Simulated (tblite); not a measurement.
Molecular dynamics of C3H7Cl2Ga

- system: C3H7Cl2Ga (GaCl2(nPr)), SMILES CC[CH2][Ga]([Cl])[Cl]
- method: IPEA1-xTB, R-SCC (tblite 0.8.0)

The geometry comes from this level: GFN2-xTB.

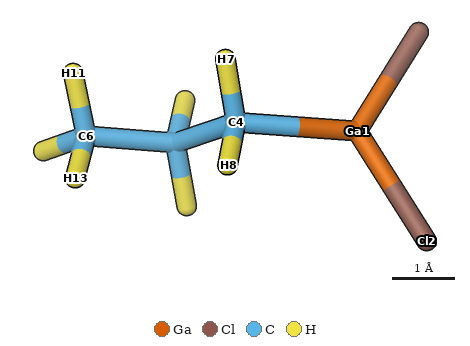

**Figure 1.** The starting structure (stick view, seen at a tilt; atoms are numbered from 1 in the order of the input). Sticks mark near contacts.

The input (job.py)
```python
# IPEA1-xTB molecular dynamics with ASE
import json
import numpy as np
from ase import Atoms
from tblite.ase import TBLite
from ase.units import Hartree
from ase.units import Debye
from ase import units
from ase.md.velocitydistribution import MaxwellBoltzmannDistribution, Stationary, ZeroRotation
from ase.md.verlet import VelocityVerlet

system = Atoms(
    symbols=["Ga", "Cl", "Cl", "C", "C", "C", "H", "H", "H", "H", "H", "H", "H"],
    positions=[
        [1.154350, 1.949070, 0.777220],
        [3.259220, 2.038800, 0.782760],
        [0.177530, 3.813700, 0.711220],
        [0.123520, 0.159000, 0.770190],
        [-0.191510, -0.291240, -0.659570],
        [-0.958190, -1.610350, -0.652100],
        [-0.804180, 0.291930, 1.335970],
        [0.736770, -0.592970, 1.277270],
        [0.739880, -0.414350, -1.223310],
        [-0.789430, 0.474500, -1.166260],
        [-1.901000, -1.501460, -0.120300],
        [-1.171890, -1.928640, -1.669790],
        [-0.375060, -2.388010, -0.163280],
    ],
)
start = system.get_positions()

system.calc = TBLite(method="IPEA1-xTB", charge=0, multiplicity=1, verbosity=0)
MaxwellBoltzmannDistribution(system, temperature_K=600, rng=np.random.default_rng(688))
Stationary(system)
ZeroRotation(system)
dyn = VelocityVerlet(system, timestep=0.5 * units.fs, trajectory="md.traj", logfile="-", loginterval=6)
dyn.run(120)
print(f"Energy: {system.get_potential_energy() / Hartree:.6f} Eh")
print(f"Dipole: {np.linalg.norm(system.get_dipole_moment()) / Debye:.4f} D")
for a, q in zip(system, system.get_charges()):
    print(f"{a.symbol}{a.index + 1} {q:+.4f}")
print("Final positions (angstrom):")
for a in system:
    print(f"{a.symbol:<2} {a.x:12.6f} {a.y:12.6f} {a.z:12.6f}")
json.dump(dict(energy=system.get_potential_energy(), forces=system.get_forces().tolist(), dipole=system.get_dipole_moment().tolist(), charges=system.get_charges().tolist(),
               symbols=system.get_chemical_symbols(), start=start.tolist(), final=system.positions.tolist()), open("results.json", "w"))
```

Run as:
```bash
python job.py
```

What the program printed
```
Time[ps]      Etot[eV]     Epot[eV]     Ekin[eV]    T[K]
0.0000        -584.4610    -585.5380       1.0770   640.9
0.0030        -584.4562    -585.2283       0.7721   459.5
0.0060        -584.4559    -584.9935       0.5376   320.0
0.0090        -584.4588    -585.0421       0.5833   347.1
0.0120        -584.4543    -584.9087       0.4544   270.4
0.0150        -584.4575    -585.0641       0.6066   361.0
0.0180        -584.4568    -585.1269       0.6702   398.8
0.0210        -584.4548    -585.0950       0.6402   381.0
0.0240        -584.4586    -585.1299       0.6713   399.5
0.0270        -584.4548    -584.8644       0.4096   243.7
0.0300        -584.4565    -584.9433       0.4868   289.7
0.0330        -584.4590    -585.1129       0.6539   389.1
0.0360        -584.4549    -584.9974       0.5425   322.8
0.0390        -584.4593    -585.1773       0.7180   427.3
0.0420        -584.4580    -585.0753       0.6173   367.4
0.0450        -584.4554    -584.9477       0.4924   293.0
0.0480        -584.4598    -585.1655       0.7057   420.0
0.0510        -584.4569    -585.0945       0.6376   379.5
0.0540        -584.4563    -585.0468       0.5905   351.4
0.0570        -584.4586    -585.1215       0.6630   394.5
0.0600        -584.4550    -584.9755       0.5205   309.8
Energy: -21.497452 Eh
Dipole: 5.5468 D
Ga1 +0.2523
Cl2 -0.2077
Cl3 -0.1627
C4 -0.0592
C5 -0.0330
C6 -0.0637
H7 +0.0447
H8 +0.0448
H9 +0.0481
H10 +0.0360
H11 +0.0339
H12 +0.0330
H13 +0.0335
Final positions (angstrom):
Ga     1.017759     1.951503     0.781074
Cl     3.198201     1.984889     0.707115
Cl     0.382274     3.964948     0.779926
C      0.062120     0.235716     0.788609
C     -0.075986    -0.435280    -0.616237
C     -0.694512    -1.791023    -0.696070
H     -0.995497     0.301335     1.199662
H      0.717157    -0.435505     1.406342
H      0.808029    -0.340414    -1.185255
H     -0.821498     0.170891    -1.087597
H     -1.617049    -1.887963    -0.135515
H     -0.991249    -1.858097    -1.688161
H     -0.058312    -2.645679    -0.473595
```

Trajectory as extended XYZ (Å, eV, eV/Å), 16 of the 21 frames kept, from step=0 to step=120
```
13
Properties=species:S:1:pos:R:3:forces:R:3 step=0 time_fs=0.0 energy=-585.53795 temperature=640.9
Ga    1.1543    1.9491    0.7772   -0.6183  -1.0943   0.1128
Cl    3.2592    2.0388    0.7828    0.1826   0.2133  -0.0283
Cl    0.1775    3.8137    0.7112    0.0861   0.2743  -0.0315
C     0.1235    0.1590    0.7702    0.6832   1.1630   0.1044
C    -0.1915   -0.2912   -0.6596   -0.0434  -0.0699  -0.0165
C    -0.9582   -1.6103   -0.6521    0.0836   0.1327   0.0266
H    -0.8042    0.2919    1.3360   -0.0386  -0.2172   0.0297
H     0.7368   -0.5930    1.2773   -0.1797  -0.1457   0.0235
H     0.7399   -0.4143   -1.2233   -0.0059  -0.0253  -0.0926
H    -0.7894    0.4745   -1.1663   -0.0222  -0.0179  -0.0922
H    -1.9010   -1.5015   -0.1203   -0.2356   0.0432   0.1314
H    -1.1719   -1.9286   -1.6698   -0.0485  -0.0683  -0.2836
H    -0.3751   -2.3880   -0.1633    0.1569  -0.1880   0.1163
13
Properties=species:S:1:pos:R:3:forces:R:3 step=6 time_fs=3.0 energy=-585.22830 temperature=459.5
Ga    1.1484    1.9399    0.7739   -0.3331  -0.2982   0.0692
Cl    3.2389    2.0317    0.7802    0.5620   0.2532  -0.0190
Cl    0.1853    3.8228    0.7159    0.1487   0.0097  -0.0204
C     0.1611    0.1890    0.7764   -1.1074   0.1153   1.3909
C    -0.1731   -0.2761   -0.6673   -1.4072  -1.0017   1.6516
C    -0.9607   -1.6060   -0.6554    2.2259   0.5512   2.5698
H    -0.7688    0.4173    1.4184    1.1121  -0.8172  -1.4079
H     0.6896   -0.6303    1.3444   -0.4709   0.9146  -0.8508
H     0.7373   -0.4544   -1.1845    1.2676  -0.1235  -0.8544
H    -0.7707    0.4141   -1.2307   -0.3081   1.1086  -0.2556
H    -1.8422   -1.5640   -0.0318   -0.5704   0.1798  -0.0992
H    -1.1200   -1.9334   -1.6307   -0.9140  -0.5853  -2.3097
H    -0.2743   -2.3319   -0.1991   -0.2052  -0.3066   0.1355
13
Properties=species:S:1:pos:R:3:forces:R:3 step=18 time_fs=9.0 energy=-585.04211 temperature=347.1
Ga    1.1358    1.9218    0.7674    0.4930   1.9721   0.0020
Cl    3.2032    2.0195    0.7748    1.2112   0.3214  -0.0257
Cl    0.2022    3.8407    0.7250    0.2467  -0.3831  -0.0227
C     0.2154    0.2482    0.7967   -1.7936  -1.5467  -1.8317
C    -0.1549   -0.2617   -0.6661    0.1332  -0.2888   0.2028
C    -0.9262   -1.5987   -0.6367    1.2446  -0.0528  -0.2954
H    -0.6618    0.5168    1.3604   -1.5423  -0.2368   0.1479
H     0.5930   -0.5987    1.3453    0.8925  -0.4080   0.2032
H     0.8001   -0.5008   -1.1865   -0.5410   0.3856   0.2054
H    -0.6989    0.4539   -1.3082    0.2458   0.1137   0.6699
H    -1.7797   -1.6390    0.0373   -0.2361   0.3420  -0.2192
H    -1.1704   -1.9354   -1.6679   -0.1669   0.4651   0.7810
H    -0.1720   -2.2905   -0.2584   -0.1871  -0.6836   0.1826
13
Properties=species:S:1:pos:R:3:forces:R:3 step=24 time_fs=12.0 energy=-584.90874 temperature=270.4
Ga    1.1301    1.9156    0.7642    0.5922   2.8441   0.0712
Cl    3.1894    2.0145    0.7721    1.4022   0.3041  -0.0194
Cl    0.2115    3.8484    0.7295    0.2612  -0.4680  -0.0222
C     0.2251    0.2647    0.7916   -4.0103  -3.0544   0.1098
C    -0.1466   -0.2585   -0.6638   -0.2217  -0.4493   2.0713
C    -0.8938   -1.5981   -0.6285    1.2421   0.9444   2.2117
H    -0.7680    0.5264    1.3248    1.3284  -0.9560  -0.8185
H     0.6403   -0.6128    1.3496   -0.1143   1.0249  -0.4077
H     0.7611   -0.4758   -1.1634    1.6976  -0.2292  -0.8760
H    -0.6178    0.4939   -1.2611   -0.9731   0.7329  -0.2893
H    -1.7556   -1.6376    0.0162   -0.4990   0.3876   0.7379
H    -1.2299   -1.8704   -1.5685   -0.7042  -0.6666  -2.8864
H    -0.1704   -2.3332   -0.2788   -0.0010  -0.4144   0.1176
13
Properties=species:S:1:pos:R:3:forces:R:3 step=30 time_fs=15.0 energy=-585.06409 temperature=361.0
Ga    1.1252    1.9129    0.7610    0.2568   2.8067   0.1100
Cl    3.1790    2.0103    0.7693    1.5175   0.2773  -0.0259
Cl    0.2214    3.8550    0.7339    0.2514  -0.4243  -0.0276
C     0.2079    0.2607    0.7856   -2.7848  -2.2946  -0.6510
C    -0.1378   -0.2577   -0.6500    1.8854   0.3623  -0.5100
C    -0.8555   -1.5929   -0.6097   -2.2466  -0.6824  -1.3143
H    -0.7884    0.4624    1.2342    0.3718  -0.5126   0.2888
H     0.6865   -0.5580    1.3287   -0.0199   0.0648   0.2088
H     0.8239   -0.4594   -1.1933   -0.6438   0.2867   0.3472
H    -0.6038    0.5746   -1.2236   -0.3617  -1.0006   0.3479
H    -1.7596   -1.6043    0.0434    0.8801   0.2427  -0.0300
H    -1.3215   -1.8411   -1.6346    1.3257   0.3287   1.5482
H    -0.1742   -2.4057   -0.2920   -0.4320   0.5453  -0.2922
13
Properties=species:S:1:pos:R:3:forces:R:3 step=42 time_fs=21.0 energy=-585.09502 temperature=381.0
Ga    1.1153    1.9170    0.7553   -1.1111   1.1604   0.3508
Cl    3.1694    2.0038    0.7634    1.4240   0.1750  -0.0501
Cl    0.2430    3.8655    0.7426    0.1686  -0.1202  -0.0487
C     0.1355    0.2136    0.7603   -0.4163  -0.1825   2.5384
C    -0.0828   -0.2532   -0.6358   -0.6435  -1.2576   0.0706
C    -0.8220   -1.5889   -0.5957    0.6683   0.9150   1.6589
H    -0.9001    0.2506    1.2185    1.5043   0.0469  -0.0214
H     0.7797   -0.4867    1.3533   -0.9231   0.1207  -0.4634
H     0.8172   -0.3641   -1.1832    1.5232  -0.1120  -0.9123
H    -0.6759    0.5073   -1.1104   -0.7476   0.2929  -0.8883
H    -1.6170   -1.4977    0.1267   -0.6241  -0.2093   0.5704
H    -1.2475   -1.7443   -1.5190   -1.4909  -0.7247  -3.1374
H    -0.2215   -2.4548   -0.3577    0.6682  -0.1047   0.3325
13
Properties=species:S:1:pos:R:3:forces:R:3 step=48 time_fs=24.0 energy=-585.12987 temperature=399.5
Ga    1.1087    1.9217    0.7530   -1.4515   0.3540   0.4743
Cl    3.1699    2.0012    0.7603    1.2077   0.1329  -0.0728
Cl    0.2545    3.8702    0.7467    0.1149   0.0302  -0.0711
C     0.0972    0.1858    0.7620    0.5910   1.0271   2.9315
C    -0.0520   -0.2589   -0.6352   -1.5491  -0.6764  -1.6544
C    -0.8116   -1.5822   -0.5872   -0.2903  -0.7401  -1.2831
H    -0.9078    0.1524    1.2725    1.2355   0.3960  -0.4895
H     0.7596   -0.4766    1.3520   -0.4252  -0.2991  -0.2816
H     0.8756   -0.3093   -1.2187   -0.1651  -0.0325   0.1281
H    -0.7719    0.4381   -1.1184    0.7346  -0.1456  -0.2483
H    -1.5694   -1.4641    0.2095    0.0103  -0.5242  -0.7991
H    -1.2617   -1.7420   -1.6070    0.0677  -0.0803   1.3087
H    -0.1895   -2.4677   -0.3674   -0.0808   0.5580   0.0573
13
Properties=species:S:1:pos:R:3:forces:R:3 step=54 time_fs=27.0 energy=-584.86437 temperature=243.7
Ga    1.1003    1.9269    0.7512   -1.4339  -0.2932   0.6149
Cl    3.1734    1.9990    0.7571    0.9089   0.1076  -0.0997
Cl    0.2662    3.8749    0.7507    0.0563   0.1633  -0.0991
C     0.0645    0.1654    0.7824    3.4620   2.0624   0.0025
C    -0.0323   -0.2696   -0.6453   -1.6799   0.0675  -1.8676
C    -0.8022   -1.5800   -0.5858   -0.0998  -1.2713  -2.1101
H    -0.8382    0.0859    1.3002   -2.2226   0.4764   0.7697
H     0.7104   -0.4959    1.3315    0.7979  -0.9864   0.3839
H     0.9282   -0.2606   -1.2475   -1.4015  -0.2505   0.9773
H    -0.8126    0.3644   -1.1514    1.3602   0.2007   0.0665
H    -1.5285   -1.4723    0.2350   -0.1729  -0.4309  -0.8168
H    -1.2837   -1.7522   -1.6208    0.5050   0.0510   2.1697
H    -0.1580   -2.4420   -0.3699   -0.0798   0.1035   0.0088
13
Properties=species:S:1:pos:R:3:forces:R:3 step=66 time_fs=33.0 energy=-585.11287 temperature=389.1
Ga    1.0787    1.9357    0.7503   -0.6172  -0.9000   0.8026
Cl    3.1861    1.9953    0.7498    0.1379   0.0502  -0.1138
Cl    0.2900    3.8856    0.7579   -0.0647   0.2516  -0.1121
C     0.0571    0.1548    0.8337    0.6679  -0.0222  -0.2402
C    -0.0369   -0.2910   -0.6795   -1.9215   1.1699   1.3192
C    -0.7707   -1.5982   -0.6036   -0.5716  -1.6548  -0.3361
H    -0.9434    0.0900    1.3724    1.5037   0.4882  -1.1300
H     0.6913   -0.6365    1.3105   -0.4627   0.8172  -0.1299
H     0.9188   -0.2501   -1.1851    0.4597  -0.6518   0.0420
H    -0.6938    0.3755   -1.2589    0.1367   0.4107   0.2439
H    -1.5351   -1.5657    0.1907    0.3519   0.0554  -0.0997
H    -1.3602   -1.8248   -1.5089    0.6544  -0.0475  -0.0262
H    -0.0802   -2.4208   -0.3651   -0.2745   0.0331  -0.2198
13
Properties=species:S:1:pos:R:3:forces:R:3 step=72 time_fs=36.0 energy=-584.99738 temperature=322.8
Ga    1.0665    1.9386    0.7512   -0.0314  -0.9715   0.7691
Cl    3.1934    1.9937    0.7457   -0.1870   0.0526  -0.1152
Cl    0.3017    3.8918    0.7611   -0.1129   0.2999  -0.1145
C     0.0672    0.1528    0.8581    1.6975   1.2974  -3.4924
C    -0.0613   -0.2936   -0.6833    0.7974   1.8767   0.1137
C    -0.7523   -1.6212   -0.6115   -2.5700  -1.5771  -1.6045
H    -0.8902    0.1588    1.2998   -1.4832   0.2071   0.6820
H     0.6457   -0.6368    1.2859    0.6781  -0.5750   0.8721
H     0.9802   -0.3192   -1.1571   -1.6340  -0.3754   0.7878
H    -0.6241    0.4682   -1.3110    0.4615  -1.0557   1.0577
H    -1.5400   -1.6118    0.1761    0.7041   0.0628  -0.2554
H    -1.3970   -1.8920   -1.5494    1.9564   0.5617   1.5727
H    -0.0493   -2.4332   -0.3764   -0.2765   0.1966  -0.2732
13
Properties=species:S:1:pos:R:3:forces:R:3 step=78 time_fs=39.0 energy=-585.17728 temperature=427.3
Ga    1.0542    1.9403    0.7532    0.5926  -0.8158   0.7131
Cl    3.2003    1.9922    0.7414   -0.4476   0.0542  -0.1028
Cl    0.3131    3.8988    0.7640   -0.1550   0.3187  -0.1028
C     0.0875    0.1583    0.8603   -0.0102   0.4741  -2.5798
C    -0.0813   -0.2846   -0.6841    1.3257  -0.5427   2.2305
C    -0.7497   -1.6541   -0.6290   -0.0665   0.7897   0.7551
H    -0.9222    0.2457    1.2653    0.1279  -0.1383   0.3230
H     0.6401   -0.6650    1.3229   -0.1490   0.3688   0.3258
H     0.9304   -0.4198   -1.0746    0.2041   0.0132  -0.2625
H    -0.5275    0.4901   -1.2878   -0.8682   0.0735  -0.1755
H    -1.4968   -1.6532    0.1500   -0.4468  -0.0471   0.7825
H    -1.2933   -1.9212   -1.4913   -0.5877  -0.2929  -2.0084
H    -0.0356   -2.4340   -0.4078    0.4806  -0.2555   0.1018
13
Properties=species:S:1:pos:R:3:forces:R:3 step=90 time_fs=45.0 energy=-584.94775 temperature=293.0
Ga    1.0326    1.9412    0.7595    1.6551  -0.0267   0.4108
Cl    3.2103    1.9895    0.7320   -0.7981   0.0626  -0.0625
Cl    0.3348    3.9150    0.7691   -0.1753   0.2741  -0.0714
C     0.1164    0.1775    0.8210   -0.7347   0.7116  -1.1282
C    -0.0955   -0.2856   -0.6404    1.8957  -1.6651  -0.6449
C    -0.7501   -1.7061   -0.6512   -0.7350   0.1436  -1.3413
H    -0.8562    0.3565    1.2422   -1.0338  -0.0343   0.5518
H     0.5710   -0.5889    1.4255    0.5481  -0.4328   0.1565
H     0.9346   -0.5786   -1.0159   -1.0244   1.2823  -0.1939
H    -0.5333    0.5289   -1.2842    0.1973  -1.4310   0.7366
H    -1.4834   -1.7666    0.1820    0.0761  -0.2122  -1.0496
H    -1.1800   -2.0015   -1.7004    0.6274   0.9538   2.6121
H     0.0533   -2.4405   -0.4500   -0.4983   0.3742   0.0238
13
Properties=species:S:1:pos:R:3:forces:R:3 step=96 time_fs=48.0 energy=-585.16546 temperature=420.0
Ga    1.0246    1.9413    0.7636    1.9974   0.4533   0.2478
Cl    3.2126    1.9884    0.7271   -0.8911   0.0599  -0.0346
Cl    0.3450    3.9241    0.7714   -0.1665   0.2395  -0.0483
C     0.1189    0.1916    0.7912   -0.6982   0.3670   0.8147
C    -0.0861   -0.3050   -0.6138    0.7134  -2.1919  -1.1718
C    -0.7546   -1.7270   -0.6675    1.2908   1.4255   0.8075
H    -0.8315    0.3869    1.2635   -1.1644   0.0123   0.1867
H     0.5540   -0.5365    1.4693    0.6512  -0.3993  -0.2069
H     0.9103   -0.5376   -1.0420   -0.2583   0.7076  -0.2059
H    -0.5662    0.4453   -1.2472   -0.2758  -0.2125   0.0149
H    -1.4896   -1.8507    0.1154   -0.6607  -0.0009  -0.0002
H    -1.1048   -1.9666   -1.6524   -0.6750   0.0800  -0.6400
H     0.0645   -2.4093   -0.4617    0.1371  -0.5407   0.2360
13
Properties=species:S:1:pos:R:3:forces:R:3 step=102 time_fs=51.0 energy=-585.09452 temperature=379.5
Ga    1.0190    1.9420    0.7679    2.1397   0.8820   0.1004
Cl    3.2127    1.9875    0.7220   -0.9761   0.0360  -0.0011
Cl    0.3548    3.9338    0.7736   -0.1491   0.1638  -0.0187
C     0.1156    0.2081    0.7679   -2.0071  -0.3474   3.7097
C    -0.0722   -0.3397   -0.5950   -1.2354  -1.5213  -1.0006
C    -0.7501   -1.7388   -0.6774    1.9697   0.6840   1.9840
H    -0.8900    0.4137    1.2941    1.2106  -0.5680  -1.1041
H     0.5868   -0.5126    1.4919   -0.1162   0.5175  -1.0144
H     0.8722   -0.4384   -1.0901    1.1443  -0.2135  -0.5125
H    -0.6255    0.3438   -1.2091   -0.8133   0.8335  -0.5138
H    -1.5430   -1.9336    0.0407   -0.2022   0.4047   0.1289
H    -1.0822   -1.9225   -1.6568   -0.7356  -0.2638  -1.8070
H     0.0787   -2.4172   -0.4564   -0.2293  -0.6075   0.0492
13
Properties=species:S:1:pos:R:3:forces:R:3 step=114 time_fs=57.0 energy=-585.12155 temperature=394.5
Ga    1.0157    1.9469    0.7768    1.8945   1.1665  -0.1507
Cl    3.2055    1.9858    0.7120   -1.0288  -0.0153   0.0281
Cl    0.3734    3.9543    0.7778   -0.1040   0.0866   0.0083
C     0.0785    0.2334    0.7795    0.9874  -1.1411  -0.6401
C    -0.0672   -0.4183   -0.5960   -0.9590   2.6646  -1.5326
C    -0.7150   -1.7637   -0.6842    0.2713  -1.4377  -0.8557
H    -0.8860    0.3553    1.1919   -1.6324  -0.0921   0.9470
H     0.6685   -0.4282    1.4008    0.0914  -0.5412   0.6707
H     0.8686   -0.3181   -1.1930   -0.5453  -0.7301   0.5238
H    -0.7994    0.2278   -1.1465    0.6167   0.0319   0.1404
H    -1.6156   -1.9605   -0.1080    0.0100   0.6151   0.7014
H    -1.0642   -1.8632   -1.7286    0.4287  -0.3293   0.1987
H     0.0096   -2.5495   -0.4596   -0.0306  -0.2779  -0.0394
13
Properties=species:S:1:pos:R:3:forces:R:3 step=120 time_fs=60.0 energy=-584.97546 temperature=309.8
Ga    1.0178    1.9515    0.7811    1.4371   0.9326  -0.1428
Cl    3.1982    1.9849    0.7071   -0.9912  -0.0498   0.0361
Cl    0.3823    3.9649    0.7799   -0.0885   0.0244   0.0170
C     0.0621    0.2357    0.7886   -0.7288  -2.0618   0.3834
C    -0.0760   -0.4353   -0.6162   -1.0669   1.5892   1.8801
C    -0.6945   -1.7910   -0.6961    0.4406  -0.9685   1.8365
H    -0.9955    0.3013    1.1997    1.7003  -0.2428  -0.1072
H     0.7172   -0.4355    1.4063   -1.0788   0.3811  -0.0826
H     0.8080   -0.3404   -1.1853    1.6158  -0.2262  -0.8357
H    -0.8215    0.1709   -1.0876   -0.6746   1.1036  -1.0618
H    -1.6171   -1.8880   -0.1355   -0.2104   0.1835   0.7337
H    -0.9912   -1.8581   -1.6882   -0.7434  -0.7141  -2.9737
H    -0.0583   -2.6457   -0.4736    0.3887   0.0488   0.3171
```

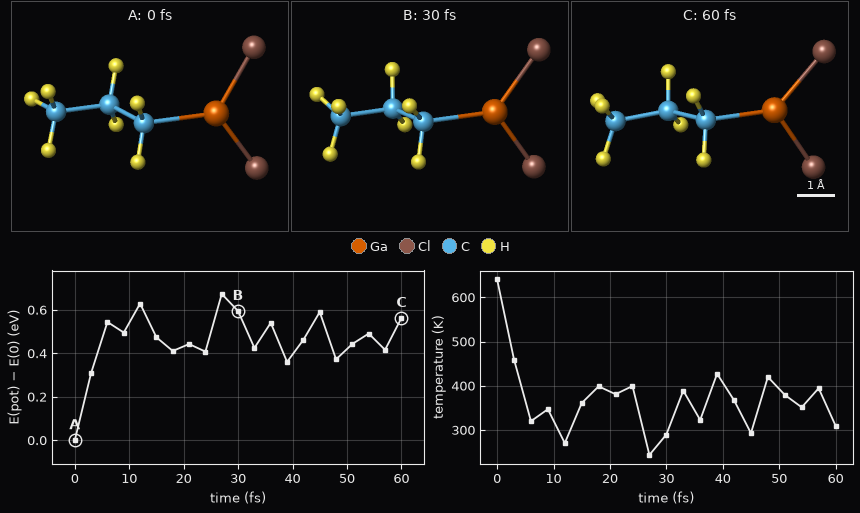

**Figure 2.** Frames of the molecular dynamics (ball-and-stick, seen at a tilt) above the curves, on which the letters mark them. The trajectory kept here has 21 frames over 60 fs. The temperature starts at 641 K, ranges from 244 to 641 K and averages 359 K over the second half. The potential energy ends 0.562 eV above its first value. After an unweighted best fit of the last frame on the first, the root-mean-square displacement is 0.23 Å, and Cl3 has moved furthest (0.39 Å).

Results in brief

| quantity | value |
| --- | --- |
| outcome | finished |
| mean temperature over the second half | 359 K |
| trajectory | 21 frames kept, 60 fs |
| potential energy (last step) | −21.497452 hartree |
| largest force (last step) | 3.147 eV/Å |
| dipole moment (last step) | 5.55 D |
| hardware | 1 thread of Intel Xeon @ 2.50GHz (Skylake/Cascade Lake), 189 GiB of memory available, shared host |
| wall time | 6 s |
| peak memory | 0.11 GiB |

Notes

Settings chosen away from the usual ones: time_step. So short a trajectory is not equilibrated.
